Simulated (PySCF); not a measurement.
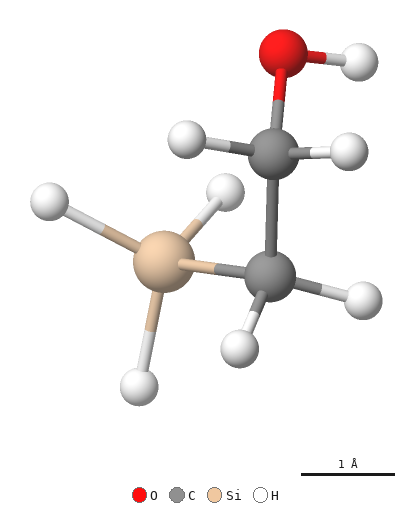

Starting structure of C$_{2}$H$_{8}$OSi. The picture is a ball-and-stick view, seen from a free direction.

The start comes from GFN2-xTB.

The calculation used PBE0-D3(BJ)/def2-SVP geometry optimisation, gas phase in PySCF 2.14.0, density-fitted response routines.

```xyz
12

O     1.3281    0.7792    0.8800
C     1.0358   -0.5600    0.5464
C    -0.0132   -0.6415   -0.5537
Si   -1.4023    0.6178   -0.2002
H     1.6753    1.2175    0.0955
H     1.9559   -1.0954    0.2669
H     0.6501   -1.0043    1.4668
H    -0.3983   -1.6586   -0.6124
H     0.4519   -0.4256   -1.5183
H    -2.5310    0.2786   -1.0731
H    -0.9520    1.9726   -0.5251
H    -1.7991    0.5190    1.2011
```

**Where does the relaxation end?**

H5 moves most after the best rigid fit: 0.11 Å. Largest moves by element: H 0.11 Å, O 0.10 Å, C 0.04 Å, Si 0.03 Å. Some distances before and after: Si4–H10 1.467 → 1.497 Å, Si4–H11 1.464 → 1.494 Å, C3–Si4 1.908 → 1.895 Å, C3–H9 1.092 → 1.106 Å. Among the angles between lasting bonds that change: C2–C3–Si4 109.4° → 112.3°, Si4–C3–H8 111.6° → 109.3°, Si4–C3–H9 110.1° → 108.1°. The energy falls by 0.059 eV in 4 geometry steps. Largest force component: 0.68 eV/Å at the start, 0.011 eV/Å at the end. The run took roughly 14 core-seconds on a shared host.

Final geometry:

```xyz
12

O     1.4233    0.7714    0.8813
C     1.0640   -0.5479    0.5568
C    -0.0014   -0.6141   -0.5305
Si   -1.4238    0.5983   -0.2186
H     1.7774    1.1904    0.0893
H     1.9494   -1.1519    0.2742
H     0.6686   -0.9872    1.4866
H    -0.4060   -1.6373   -0.6103
H     0.4337   -0.3847   -1.5206
H    -2.5718    0.2466   -1.1129
H    -1.0311    2.0069   -0.5227
H    -1.8810    0.5087    1.2011
```

The end point in the same view:

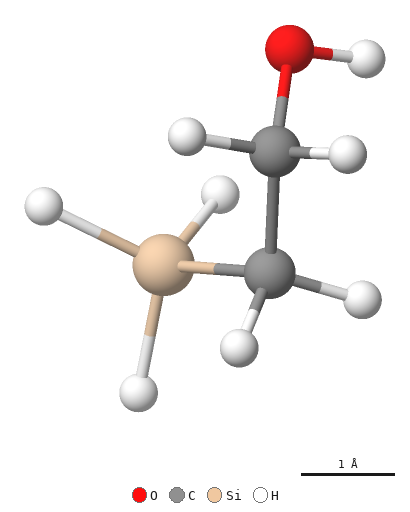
